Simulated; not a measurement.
# Run report: BHF, single-point calculation

- system: BHF, multiplicity 2
- method: PBE0/def2-TZVPP, UKS, dispersion D4

The geometry was optimised with r2SCAN/def2-SVP.

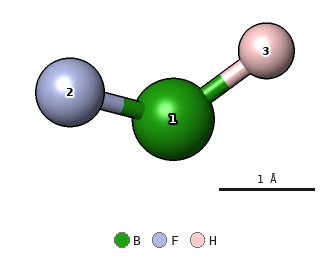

**Figure 1.** The input geometry (ball-and-stick view, seen at an oblique angle; atoms are numbered from 1 in the order of the input). Bond lengths as drawn: B–F 1.31 Å and B–H 1.22 Å.

### Key numbers

| quantity | value |
| --- | --- |
| outcome | converged |
| total energy | −125.171705 hartree |
| SCF energy | −125.171227 hartree |
| dispersion energy | −0.000478 hartree |
| basis functions | 76 |
| ⟨S²⟩ | 0.752 |
| SCF solution under orbital rotations | stable |
| hardware | 1 thread of Arm Neoverse V1, 112 GiB of memory available, shared host |
| wall time | 1 s |
| peak memory | 0.098 GiB |

### The input
```yaml
crystal:
  periodic: [false, false, false]
  atoms:
    - {symbol: B, position_ang: [-0.016767, -0.016012, -0.015809]}
    - {symbol: F, position_ang: [1.077479, -0.284790, 0.645170]}
    - {symbol: H, position_ang: [-1.039311, -0.648997, 0.175940]}
basis:
  gaussian:
    orbitals: def2-TZVPP
magnetization:
  spin_polarized: true
  initial_magnetization: 1
hamiltonian:
  xc: {name: PBE0}
  dispersion: d4
```

Run as:
```bash
dft run run.yaml --threads 1 --pin off --max-ram 3480MiB --events-out events.jsonl --progress --plain --runs-dir runs
```

### The program's output
```
Functional definition: PBE0
  name "PBE0"
  parameter a = 0.25
  parameter kappa = 0.804
  parameter beta = 0.06672455060314922
  exchange = (1 - a)*pbe_x(kappa = kappa, mu = beta*pi^2/3) + a*exact_x
  correlation = pbe_c(beta = beta)
384 factors; their error is unknown
mean field evaluation 1: about -3405.1728 eV, gradient 1.7e1 eV
mean field evaluation 2: about -3404.3741 eV, gradient 2.5e1 eV
mean field evaluation 4: about -3406.0699 eV, gradient 4.4e-1 eV
mean field evaluation 8: about -3406.0825 eV, gradient 1.5e-1 eV
mean field evaluation 16: about -3406.0826 eV, gradient 5.2e-5 eV
mean field -3406.08258198 eV, -125.1712261619 hartree, gradient 5.2e-5 eV, S^2 0.751943; 0 other end points of the search recorded, 0 dependent functions left out
reference -3406.08260723 eV, -125.1712270901 hartree; 8, 7 occupied and 68, 69 virtual orbitals, 384 factors
Total energy: -3406.09561257 eV, -125.1717050275 hartree
```
